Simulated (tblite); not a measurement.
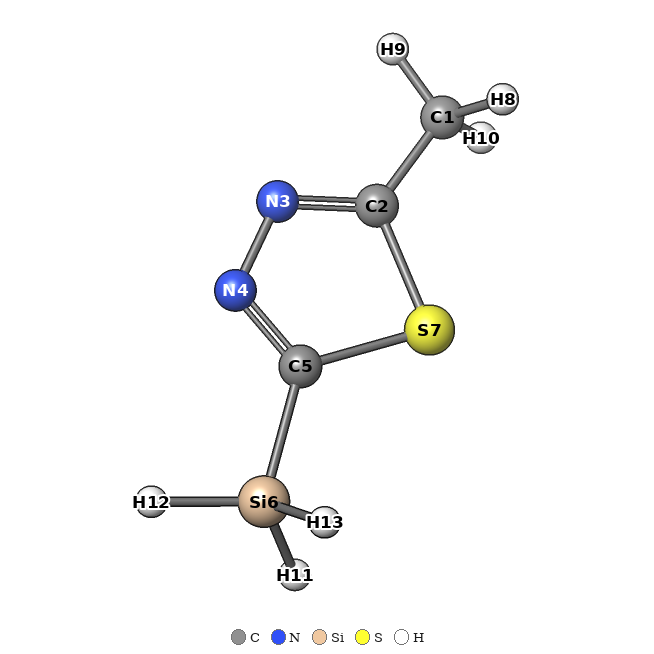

The atoms are numbered. The computed structure is the end point of a GFN2-xTB optimisation. A GFN2-xTB frequency run at this geometry shows a minimum.

What are the angles C2–C1–H9, C2–C1–H8, C1–C2–N3, C1–C2–S7, N3–C2–S7, C2–N3–N4, N3–N4–C5, N4–C5–Si6, N4–C5–S7, Si6–C5–S7, C5–Si6–H12, C5–Si6–H11, C2–S7–C5?

```json
{"angle": "C2–C1–H9", "degrees": "109.1"}
{"angle": "C2–C1–H8", "degrees": "110.3"}
{"angle": "C1–C2–N3", "degrees": "124.9"}
{"angle": "C1–C2–S7", "degrees": "122.5"}
{"angle": "N3–C2–S7", "degrees": "112.6"}
{"angle": "C2–N3–N4", "degrees": "114.4"}
{"angle": "N3–N4–C5", "degrees": "115.0"}
{"angle": "N4–C5–Si6", "degrees": "124.7"}
{"angle": "N4–C5–S7", "degrees": "112.2"}
{"angle": "Si6–C5–S7", "degrees": "123.1"}
{"angle": "C5–Si6–H12", "degrees": "107.3"}
{"angle": "C5–Si6–H11", "degrees": "107.1"}
{"angle": "C2–S7–C5", "degrees": "85.9"}
```
